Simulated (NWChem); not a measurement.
# C3H2F4 (2,3,3,3-tetrafluoropropene) at HF/3-21G

Aim: the adiabatic ionisation energy of C3H2F4 (2,3,3,3-tetrafluoropropene) at HF/3-21G, from 2 runs. 

The calculation is run with NWChem 7.3.0.

8 further runs of the same task are left out: 5 that didn't finish, 3 set aside as unsound or not needed. Runs told in other sessions of the task aren't counted.

**1. The structure to begin with**

C3H2F4: 9 atoms, total charge 0, spin state singlet. SMILES: `C=C(F)C(F)(F)F`. The coordinates come from a PBE0-D4/def2-TZVP relaxation. The run starts from this shape.

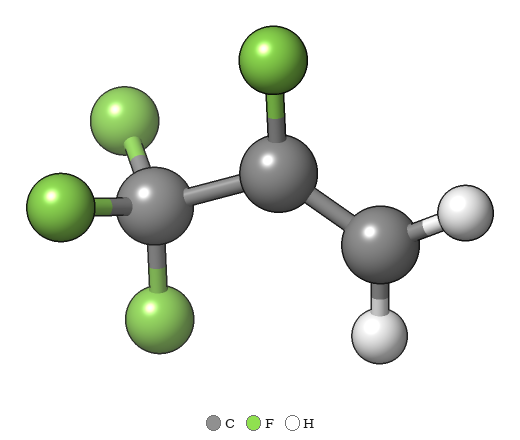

The structure, seen from a chosen angle (carbon grey, fluorine green, hydrogen white).

**2. A geometry optimisation at HF/3-21G**

sp.nw reads:

```
start sp
title "C3H2F4 optimise"
memory stack 880 mb heap 220 mb global 1100 mb
geometry units atomic
 C   0.26701830 -1.78049995  2.02880997
 C  -0.06557350 -0.99342902 -0.30556871
 F  -0.42670016 -2.55698842 -2.24121518
 C  -0.09543117  1.71832797 -1.16255951
 F  -2.30338717  2.29941875 -2.23781368
 F   0.27079775  3.28755654  0.77025237
 F   1.71133598  2.14294943 -2.87200576
 H   0.25719173 -3.77831841  2.46042341
 H   0.55217797 -0.42651119  3.52774073
end
basis spherical bse
 C library 3-21G
 F library 3-21G
 H library 3-21G
end
scf
 singlet
 rhf
 thresh 1e-07
 maxiter 80
 print low
end
driver
 maxiter 60
end
freq
 temp 3 298.15 600 900
end
task scf optimize
task scf frequencies
```

The run is started by

```
$ nwchem sp.nw > sp.out
```

Standard output:

```text
Northwest Computational Chemistry Package (NWChem) 7.3.0
             --------------------------------------------------------

           Job information
           ---------------

    nwchem branch   = 7.3.0
    use scalapack   = T
    input           = sp.nw
    prefix          = sp.
    data base       = ./sp.db
    status          = startup
    nproc           =        1

           Memory information
           ------------------

    heap     =     28835838 doubles =      220.0 Mbytes
    stack    =    115343355 doubles =      880.0 Mbytes
    global   =    144179200 doubles =     1100.0 Mbytes (distinct from heap & stack)
    total    =    288358393 doubles =     2200.0 Mbytes
    verify   = yes
    hardfail = no

           Directory information
           ---------------------

  0 permanent = .
  0 scratch   = .

                                NWChem Input Module
                                -------------------

                                  C3H2F4 optimise
                                  ---------------
 C1  symmetry detected

          ------
          auto-z
          ------
  no constraints, skipping    0.0000000000000000
  no constraints, skipping    0.0000000000000000

                             Geometry "geometry" -> ""
                             -------------------------

 Output coordinates in a.u. (scale by  1.000000000 to convert to a.u.)

  No.       Tag          Charge          X              Y              Z
 ---- ---------------- ---------- -------------- -------------- --------------
    1 C                    6.0000     2.36179000     2.99163211    -0.00015700
    2 C                    6.0000     0.22353585     1.72384239     0.00030318
    3 F                    9.0000    -2.03065489     2.83761154    -0.00003100
[... 5 lines of this table left out ...]
    9 H                    1.0000     4.13848507     1.98926014     0.00014319

      Atomic Mass
      -----------

      C                 12.000000
      F                 18.998400
      H                  1.007825

 Effective nuclear repulsion energy (a.u.)     334.1960365034

            Nuclear Dipole moment (a.u.)
            ----------------------------
        X                 Y               Z
 ---------------- ---------------- ----------------
     0.0000000000    -0.0000000000    -0.0000000000

                                Z-matrix (autoz)
                                --------

 Units are Angstrom for bonds and degrees for angles

      Type          Name      I     J     K     L     M      Value
      ----------- --------  ----- ----- ----- ----- ----- ----------
    1 Stretch                  1     2                       1.31545
    2 Stretch                  1     8                       1.08160
    3 Stretch                  1     9                       1.07950
    4 Stretch                  2     3                       1.33053
    5 Stretch                  2     4                       1.50504
    6 Stretch                  4     5                       1.33547
    7 Stretch                  4     6                       1.33163
    8 Stretch                  4     7                       1.33526
    9 Bend                     1     2     3               123.04249
   10 Bend                     1     2     4               125.89158
   11 Bend                     2     1     8               120.47322
   12 Bend                     2     1     9               119.90519
   13 Bend                     2     4     5               110.92278
   14 Bend                     2     4     6               111.19910
   15 Bend                     2     4     7               110.92039
   16 Bend                     3     2     4               111.06593
   17 Bend                     5     4     6               108.11929
   18 Bend                     5     4     7               107.40155
   19 Bend                     6     4     7               108.13174
   20 Bend                     8     1     9               119.62158
   21 Torsion                  1     2     4     5        -120.20619
   22 Torsion                  1     2     4     6           0.15181
   23 Torsion                  1     2     4     7         120.52393
   24 Torsion                  3     2     1     8           0.00032
   25 Torsion                  3     2     1     9        -179.99984
   26 Torsion                  3     2     4     5          59.77046
   27 Torsion                  3     2     4     6        -179.87155
   28 Torsion                  3     2     4     7         -59.49942
   29 Torsion                  4     2     1     8         179.97433
   30 Torsion                  4     2     1     9          -0.02584

            XYZ format geometry
            -------------------
     9
 geometry
 C                     1.24980553     1.58310365    -0.00008308
 C                     0.11829009     0.91221817     0.00016043
 F                    -1.07457637     1.50159947    -0.00001640
[... 5 lines of this table left out ...]
 H                     2.18999214     1.05267121     0.00007577

 ==============================================================================
[... 144 lines left out ...]
      One-electron energy =  -1371.588052921742
[... 21 lines left out ...]
@    0    -509.72426858  0.0D+00  0.02551  0.00836  0.00000  0.00000      2.4
[... 48 lines left out ...]
      Two-electron energy =    526.149705193970
[... 42 lines left out ...]
            Nuclear Dipole moment (a.u.)
[... 31 lines left out ...]
      Two-electron energy =    526.597104401621
[... 67 lines left out ...]
         Total SCF energy =   -509.726439218916
[... 7 lines left out ...]
     step= 1.00 grad=-3.1D-04 hess= 2.2D-04 energy=   -509.726439 mode=downhill
[... 66 lines left out ...]
         Total SCF energy =   -509.726458769912
[... 22 lines left out ...]
@    2    -509.72645877 -1.1D-04  0.00257  0.00058  0.00486  0.01260      9.3
[... 48 lines left out ...]
      Two-electron energy =    527.133195835891
[... 42 lines left out ...]
            Nuclear Dipole moment (a.u.)
[... 31 lines left out ...]
      Two-electron energy =    527.091757286830
[... 64 lines left out ...]
         Total SCF energy =   -509.726476526143
[... 7 lines left out ...]
     step= 1.00 grad=-2.8D-06 hess= 1.8D-06 energy=   -509.726477 mode=downhill
[... 62 lines left out ...]
         Total SCF energy =   -509.726476597887
[... 22 lines left out ...]
@    4    -509.72647660 -1.1D-06  0.00014  0.00004  0.00102  0.00365     14.8
[... 44 lines left out ...]
      Two-electron energy =    527.061977743885
[... 37 lines left out ...]
            Nuclear Dipole moment (a.u.)
[... 59 lines left out ...]
      Optimization converged
[... 127 lines left out ...]
  The SCF is already converged
[... 47 lines left out ...]
 stpr_wrt_fd_dipole: overwrite of existing file./sp.fd_ddipole
[... 5 lines left out ...]
 d_dipole_x/<atom=   1,y> =    -0.0563     [   -0.2705]
[... 3 lines left out ...]
 d_dipole_x/<atom=   2,z> =     0.0006     [    0.0027]
[... 3 lines left out ...]
 d_dipole_x/<atom=   4,x> =     1.5216     [    7.3084]
[... 3 lines left out ...]
 d_dipole_x/<atom=   5,y> =    -0.2082     [   -1.0000]
[... 3 lines left out ...]
 d_dipole_x/<atom=   6,z> =    -0.0007     [   -0.0034]
[... 3 lines left out ...]
 d_dipole_x/<atom=   8,x> =     0.1012     [    0.4860]
[... 3 lines left out ...]
 d_dipole_x/<atom=   9,y> =     0.0425     [    0.2041]
[... 4 lines left out ...]
 d_dipole_y/<atom=   1,y> =    -0.0872     [   -0.4186]
[... 3 lines left out ...]
 d_dipole_y/<atom=   2,z> =     0.0002     [    0.0010]
[... 3 lines left out ...]
 d_dipole_y/<atom=   4,x> =     0.0426     [    0.2047]
[... 3 lines left out ...]
 d_dipole_y/<atom=   5,y> =    -0.5914     [   -2.8408]
[... 3 lines left out ...]
 d_dipole_y/<atom=   6,z> =     0.0003     [    0.0014]
[... 3 lines left out ...]
 d_dipole_y/<atom=   8,x> =     0.0044     [    0.0210]
[... 3 lines left out ...]
 d_dipole_y/<atom=   9,y> =     0.0942     [    0.4527]
[... 4 lines left out ...]
 d_dipole_z/<atom=   1,y> =    -0.0001     [   -0.0006]
[... 3 lines left out ...]
 d_dipole_z/<atom=   2,z> =    -0.0043     [   -0.0205]
[... 3 lines left out ...]
 d_dipole_z/<atom=   4,x> =    -0.0000     [   -0.0001]
[... 3 lines left out ...]
 d_dipole_z/<atom=   5,y> =    -0.1392     [   -0.6688]
[... 3 lines left out ...]
 d_dipole_z/<atom=   6,z> =    -0.4018     [   -1.9298]
[... 3 lines left out ...]
 d_dipole_z/<atom=   8,x> =     0.0000     [    0.0000]
[... 3 lines left out ...]
 d_dipole_z/<atom=   9,y> =     0.0000     [    0.0001]
[... 128 lines left out ...]
          MASS-WEIGHTED PROJECTED HESSIAN (Hartree/Bohr/Bohr/Kamu)
[... 11 lines left out ...]
              11           12           13           14           15           16           17           18           19           20
   ----- ----- ----- ----- -----
   11    5.98319D+01
   12   -2.40791D-03  5.58619D+01
   13   -3.78498D+00 -7.55648D+00  9.76847D+00
   14   -9.17336D+00 -6.34467D+00  3.78691D+00  6.44515D+00
[... 12 lines of this table left out ...]
   27   -8.47477D-04 -2.09296D+00 -1.60494D-01 -4.93026D-01 -1.15493D-01 -8.66361D-04  9.15644D-04 -2.89181D-01  1.61044D-01  4.91837D-01

              21           22           23           24           25           26           27
   ----- ----- ----- ----- -----
   21    1.85939D+01
   22    1.95456D-01  6.15352D+01
   23    9.31893D-02  1.21120D+01  4.08265D+02
   24    7.60973D-02 -2.58784D-03 -9.64869D-02  3.21299D+01
   25   -1.02010D-01  7.03684D+00 -3.24086D+00  6.78711D-04  3.28133D+02
   26   -8.35464D-02  2.82432D+01 -9.07733D+00  7.42400D-03 -1.49937D+02  1.52020D+02
   27   -1.13231D-01 -6.67043D-03  2.65555D-03  5.99607D+00  7.97688D-02 -4.87147D-02  3.33228D+01

 center of mass
 --------------
 x =  -0.07300857 y =  -0.06842626 z =  -0.00005661

 moments of inertia (a.u.)
 ------------------
         721.434406456783           7.556477869491          -0.011686145265
           7.556477869491         491.795277422806           0.012351055072
          -0.011686145265           0.012351055072         895.208004100867

 Rotational Constants
 --------------------
 A=   0.122471 cm-1  (  0.176204 K)
 B=   0.083416 cm-1  (  0.120015 K)
 C=   0.067247 cm-1  (  0.096751 K)

 Temperature                      =   298.15K
 frequency scaling parameter      =   1.0000

 Zero-Point correction to Energy  =   34.131 kcal/mol  (  0.054392 au)
 Thermal correction to Energy     =   37.891 kcal/mol  (  0.060384 au)
 Thermal correction to Enthalpy   =   38.484 kcal/mol  (  0.061328 au)

 Total Entropy                    =   79.153 cal/mol-K
   - Translational                =   40.091 cal/mol-K (mol. weight = 114.0093)
   - Rotational                   =   27.242 cal/mol-K (symmetry #  =        1)
   - Vibrational                  =   11.820 cal/mol-K

 Cv (constant volume heat capacity) =   20.365 cal/mol-K
   - Translational                  =    2.979 cal/mol-K
   - Rotational                     =    2.979 cal/mol-K
   - Vibrational                    =   14.406 cal/mol-K

 Temperature                      =   600.00K
 frequency scaling parameter      =   1.0000

 Zero-Point correction to Energy  =   34.131 kcal/mol  (  0.054392 au)
 Thermal correction to Energy     =   45.913 kcal/mol  (  0.073166 au)
 Thermal correction to Enthalpy   =   47.104 kcal/mol  (  0.075065 au)

 Total Entropy                    =   98.665 cal/mol-K
   - Translational                =   43.564 cal/mol-K (mol. weight = 114.0093)
   - Rotational                   =   29.325 cal/mol-K (symmetry #  =        1)
   - Vibrational                  =   25.776 cal/mol-K

 Cv (constant volume heat capacity) =   31.609 cal/mol-K
   - Translational                  =    2.979 cal/mol-K
   - Rotational                     =    2.979 cal/mol-K
   - Vibrational                    =   25.651 cal/mol-K

 Temperature                      =   900.00K
 frequency scaling parameter      =   1.0000

 Zero-Point correction to Energy  =   34.131 kcal/mol  (  0.054392 au)
 Thermal correction to Energy     =   56.355 kcal/mol  (  0.089807 au)
 Thermal correction to Enthalpy   =   58.142 kcal/mol  (  0.092656 au)

 Total Entropy                    =  113.505 cal/mol-K
   - Translational                =   45.577 cal/mol-K (mol. weight = 114.0093)
   - Rotational                   =   30.533 cal/mol-K (symmetry #  =        1)
   - Vibrational                  =   37.394 cal/mol-K

 Cv (constant volume heat capacity) =   37.395 cal/mol-K
   - Translational                  =    2.979 cal/mol-K
   - Rotational                     =    2.979 cal/mol-K
   - Vibrational                    =   31.436 cal/mol-K

          -------------------------------------------------
          NORMAL MODE EIGENVECTORS IN CARTESIAN COORDINATES
          -------------------------------------------------
             (Projected Frequencies expressed in cm-1)

                    1           2           3           4           5           6

 P.Frequency       -0.00       -0.00       -0.00        0.00        0.00        0.00

           1     0.13014     0.03613     0.01724     0.01243     0.01437     0.00036
[... 25 lines of this table left out ...]
          27     0.00141    -0.01629    -0.12740     0.11130     0.08174     0.11938

                    7           8           9          10          11          12

 P.Frequency       61.38      251.18      253.18      402.87      446.81      522.59

           1    -0.00001     0.00398    -0.00003    -0.05870     0.03413     0.00005
[... 25 lines of this table left out ...]
          27    -0.24077    -0.00012     0.04737    -0.00012    -0.00001    -0.00177

                   13          14          15          16          17          18

 P.Frequency      611.70      641.50      745.63      831.33      854.36     1069.28

           1     0.04158     0.10008     0.00002     0.06732    -0.00000     0.11601
[... 25 lines of this table left out ...]
          27     0.00011     0.00001     0.13682    -0.00000     0.71241    -0.00026

                   19          20          21          22          23          24

 P.Frequency     1175.34     1294.91     1389.53     1417.45     1517.67     1601.74

           1     0.00004     0.00156    -0.00002    -0.00916    -0.02802    -0.02707
[... 25 lines of this table left out ...]
          27     0.59544    -0.00005    -0.03735     0.00012    -0.00002    -0.00008

                   25          26          27

 P.Frequency     1939.30     3383.16     3475.74

           1     0.15066    -0.05469     0.05269
[... 25 lines of this table left out ...]
          27     0.00003     0.00015    -0.00018

 ----------------------------------------------------------------------------
 Normal Eigenvalue ||    Projected Derivative Dipole Moments (debye/angs)
  Mode   [cm**-1]  ||      [d/dqX]             [d/dqY]           [d/dqZ]
 ------ ---------- || ------------------ ------------------ -----------------
    1       -0.000 ||       0.090              -0.115             0.006
    2       -0.000 ||       0.030              -0.039            -0.021
    3       -0.000 ||      -0.045               0.057            -0.117
[... 23 lines of this table left out ...]
   27     3475.743 ||      -0.165               0.134            -0.000
 ----------------------------------------------------------------------------

 ----------------------------------------------------------------------------
 Normal Eigenvalue ||           Projected Infra Red Intensities
  Mode   [cm**-1]  || [atomic units] [(debye/angs)**2] [(KM/mol)] [arbitrary]
 ------ ---------- || -------------- ----------------- ---------- -----------
    1       -0.000 ||    0.000931           0.021         0.907       0.208
    2       -0.000 ||    0.000124           0.003         0.121       0.028
    3       -0.000 ||    0.000821           0.019         0.800       0.183
[... 23 lines of this table left out ...]
   27     3475.743 ||    0.001954           0.045         1.904       0.436
 ----------------------------------------------------------------------------

 vib:animation  F

 Task  times  cpu:        4.6s     wall:        4.6s
 Total times  cpu:       20.9s     wall:       20.9s
```

Run time: 22 s. Hardware: 1 thread of Intel Xeon 6975P-C (Granite Rapids), shared host; peak memory 0.11 GiB.

Steps, from the record of the run:

| step | energy from the first frame kept (eV) |
| --- | --- |
| 0 | 0.0000 |
| 1 | -0.0566 |
| 2 | -0.0596 |
| 3 | -0.0601 |
| 4 | -0.0601 |
| 5 | -0.0601 |

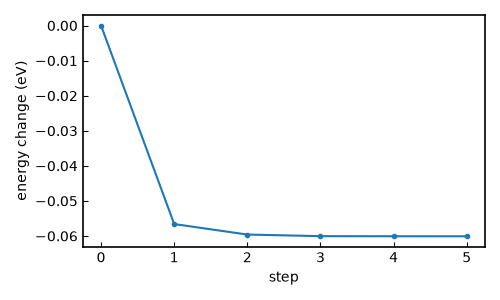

Energy along the run.

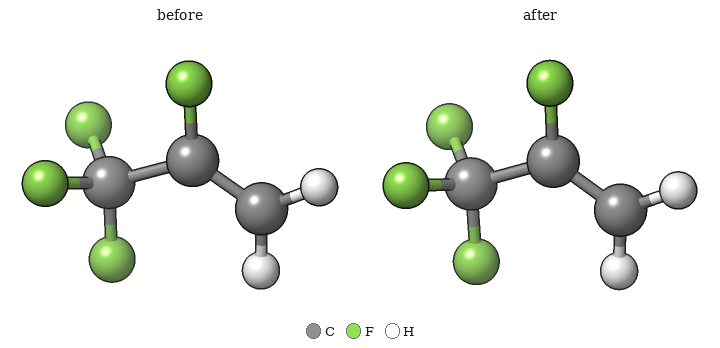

Before and after, at one scale.

After the run. Bond lengths: C1–C2 1.300 Å, C2–F3 1.355 Å, C2–C4 1.483 Å, C4–F5 1.348 Å, C4–F6 1.346 Å, C4–F7 1.348 Å, C1–H8 1.069 Å, C1–H9 1.067 Å. Some angles: C1–C2–F3 123.9°, C1–C2–C4 124.1°, F3–C2–C4 111.9°, C2–C4–F5 111.5°, C2–C4–F6 110.5°, C2–C4–F7 111.5°, F5–C4–F6 108.1°, F5–C4–F7 106.9°, F6–C4–F7 108.1°, C2–C1–H8 120.9°.

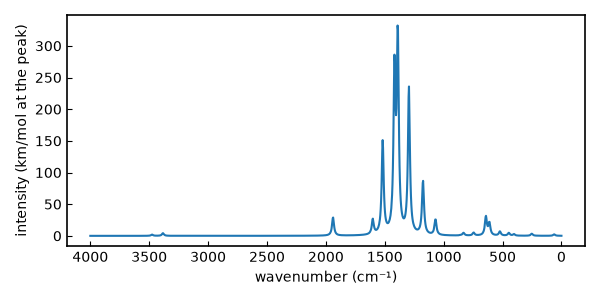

Harmonic infrared spectrum, unscaled, lines broadened by 10 cm⁻¹.

(Continued in part 2 of 2.)
